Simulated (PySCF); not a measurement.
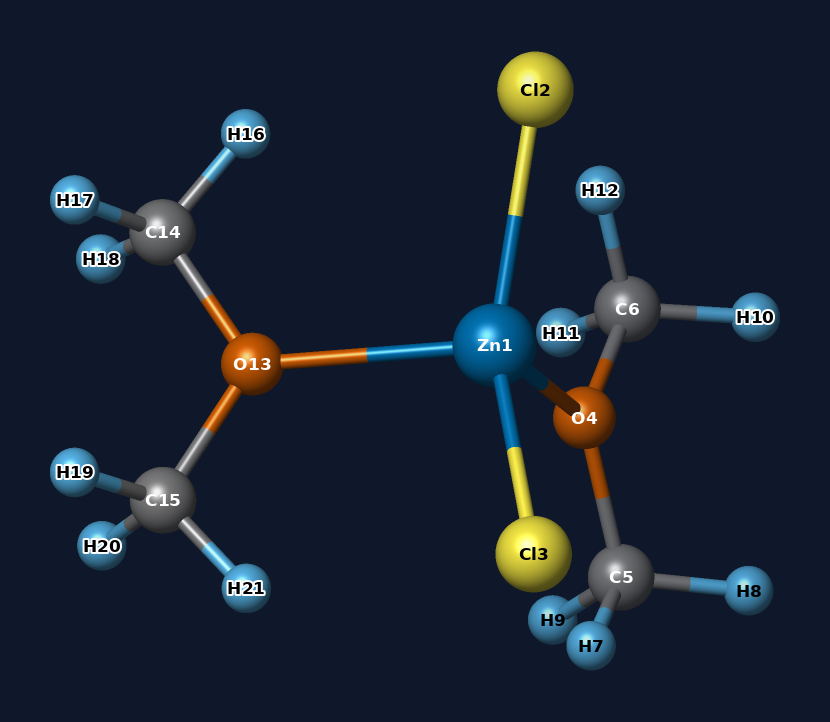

Computed geometry: PBE0-D3(BJ)/def2-SVP optimisation. No frequency run is at hand to confirm it as a minimum. Method: delta-SCF UKS SCAN, pcX-2 on the ionised atom (unc-x2c-TZVPall on a metal), pcseg-1 elsewhere, spin-free X2C (PySCF 2.14.0).

Give the core-electron binding energies (to vacuum; p and d levels without spin–orbit splitting) of Zn1 2p, Cl2 1s, Cl2 2p, O4 1s, C5 1s.

```csv
atom,level,binding energy (eV)
Zn1,2p,1034.1
Cl2,1s,2826.8
Cl2,2p,204.7
O4,1s,539.8
C5,1s,292.8
```

Timing: the PySCF run behind this (21 atoms in its input) took 2.2 min (wall time) on 2 threads of Intel Xeon Platinum 8259CL, with a peak memory of 1.3 GiB. The host was shared with other jobs.
